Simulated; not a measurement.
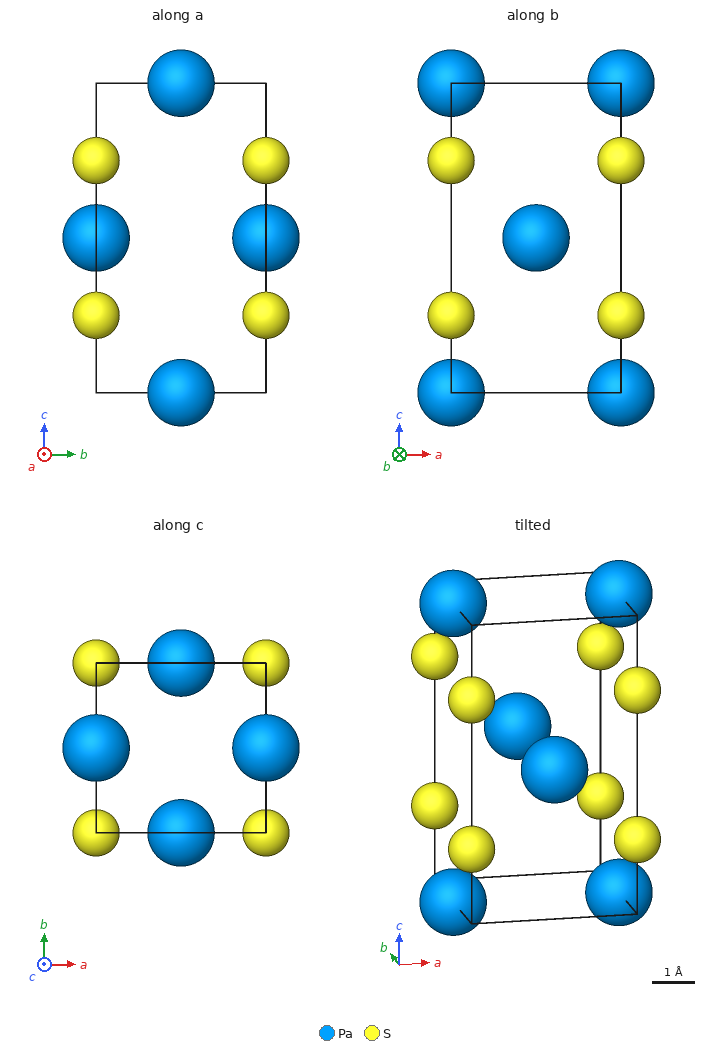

The image is a spheres-only drawing of a crystal, viewed along the a axis, along the b axis, along the c axis and slightly off an axis. Atoms at the boundary of the conventional unit cell (the box) are drawn once for each face, edge or corner they touch.

Lattice parameters: a = 4.0639 Å, b = 4.0639 Å, c = 7.4056 Å, α = 90.000°, β = 90.000°, γ = 90.000°.

> Reconstruct the structure as a CIF with its space group and independent sites.

```cif
data_structure
_symmetry_space_group_name_H-M 'P 42/m m c'
_symmetry_Int_Tables_number 131
_cell_length_a 4.0639
_cell_length_b 4.0639
_cell_length_c 7.4056
_cell_angle_alpha 90.000
_cell_angle_beta 90.000
_cell_angle_gamma 90.000
_cell_volume 122.31
loop_
_atom_site_label
_atom_site_type_symbol
_atom_site_symmetry_multiplicity
_atom_site_Wyckoff_symbol
_atom_site_fract_x
_atom_site_fract_y
_atom_site_fract_z
_atom_site_occupancy
Pa1 Pa 2 c 0.0000 0.5000 0.0000 1
S1 S 2 e 0.0000 0.0000 0.2500 1
```

Provenance: a structure type filled with these elements by a generator (whether the compound takes this form wasn't checked). The cell was then strained or its atoms displaced on purpose. It was set up as input for a calculation with the program.

The PBE fixed-volume relaxation behind this (4 atoms in its input) was stopped at its time limit after 89 s of wall time on 2 threads (processor not recorded). The program was a development build.
